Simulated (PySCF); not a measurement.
**Single-point calculation of C$_{2}$H$_{8}$Si**

System: C$_{2}$H$_{8}$Si.
Method: RKS PBE-D4/def2-SVP, density fitting (PySCF 2.14.0).

The geometry is a transition state. The reaction was set up to form C2–H4 and to break Si1–C2 and Si1–H4 (atoms counted from 1 in the order of the input); sticks are drawn by distance alone. The geometry comes from this level: PBE0-D4/def2-TZVP.

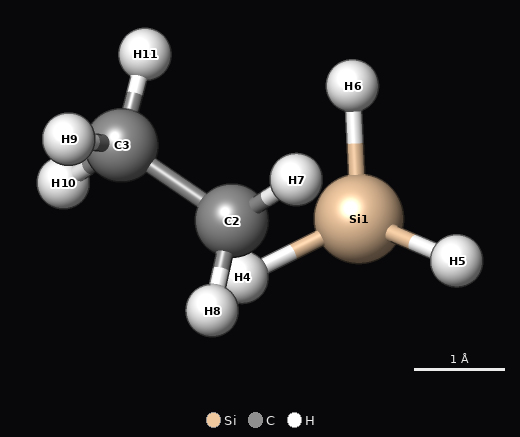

**Figure 1.** The input geometry (ball-and-stick view, seen at a tilt; atoms are numbered from 1 in the order of the input).

**The input**
```python
import json, numpy as np
from pyscf import gto, scf, dft, mp, cc
EV, BOHR = 27.211386245988, 0.529177210903
mol = gto.M(atom="""
Si -1.414489 1.227422 0.432284
C 0.479528 0.238789 -0.336823
C 0.474069 -1.259997 -0.169772
H -0.998331 0.437300 -0.776335
H -0.684546 2.524682 0.494681
H -1.168224 0.488135 1.700402
H 1.122293 0.748350 0.375890
H 0.757753 0.561552 -1.341596
H 1.449914 -1.681818 -0.430391
H -0.271024 -1.741792 -0.809398
H 0.253156 -1.542423 0.861059
""", basis="def2-svp", charge=0, spin=0, max_memory=8670, verbose=0)
def mean_field(mol, dm=None):
    mf = dft.RKS(mol, xc="pbe").density_fit()
    mf.conv_tol = 1e-9; mf.grids.level = 4
    mf.kernel(dm0=dm)
    if not mf.converged: mf = mf.newton().run(mf.mo_coeff, mf.mo_occ)
    assert mf.converged
    return mf
def d4(mol):
    from pyscf.dispersion.dftd4 import DFTD4Dispersion
    real = gto.M(atom=[(mol.atom_pure_symbol(i), mol.atom_coord(i)) for i in range(11)], unit='B', charge=mol.charge, spin=None, basis='def2-svp', verbose=0)
    r = DFTD4Dispersion(real, xc="pbe", atm=True).get_dispersion(grad=True); return r["energy"], r["gradient"]
def energy_and_gradient(mol, dm=None):
    mf = mean_field(mol, dm); e, g = d4(mol)
    return mf, (mf.e_tot + e) * EV, (mf.nuc_grad_method().kernel()[:11] + g) * EV / BOHR
out = {}
mf = mean_field(mol); e = d4(mol)[0]
out.update(energy=(mf.e_tot + e) * EV, converged=True, dispersion=e * EV)
out['s2'] = mf.spin_square()[0]; out['nelec'] = mol.nelec
print(f"Total energy {out['energy']:.6f} eV, <S^2> {out['s2']:.4f}")
json.dump(out, open("out.json", "w"), default=float)
```

Launched with:
```bash
OMP_NUM_THREADS=4 python run.py
```

**What the program printed**
```
Total energy -10067.940533 eV, <S^2> 0.0000
```

**Results in brief**

| quantity | value |
| --- | --- |
| outcome | converged |
| total energy | −10067.9405 eV |
| dispersion energy | −0.1804 eV |
| hardware | 4 threads of Arm Neoverse V2, 23 GiB of memory available, shared host |
| wall time | 4.1 s (CPU time 13 s) |
| peak memory | 0.38 GiB |
